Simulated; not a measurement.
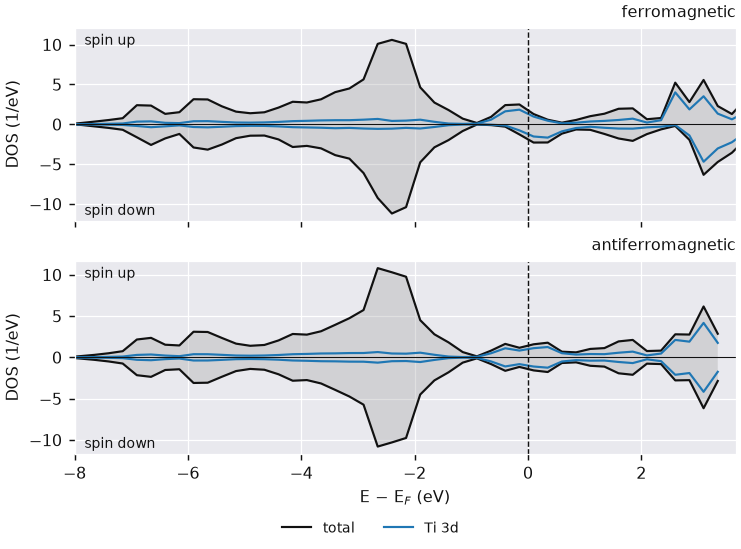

Spin-resolved densities of states of TiCuS2, space group P6_3/mmc (No. 194), 8 atoms in the cell, in two magnetic states on the same cell (spin down negative; each from its own Fermi level). Method: DFT with r2SCAN, PAW plane waves, spin-polarised, 9×9×2 k mesh, 500 eV cutoff.

> How does the magnetic order change the electronic structure?

Ferromagnetic: net moment 0.9 μB, local moments 1.0 μB in all, metal; antiferromagnetic: net moment 0.0 μB, local moments 1.1 μB in all, metal.

> Which of these states is lowest in energy?

The two lowest lie within 1 meV an atom, the antiferromagnetic one lower, which is too close to call at this level.

The structure was built from a prototype or by substitution, so it need not be a known phase. The atoms aren't at rest in this cell (largest force 3.8 eV/Å), so the relaxed material can differ.

Cost: of two timed runs behind this (inputs of 8 atoms), the shorter needed 7.2 min of wall time and the longer 12 min, on one thread (processor not recorded). The program was a development build.
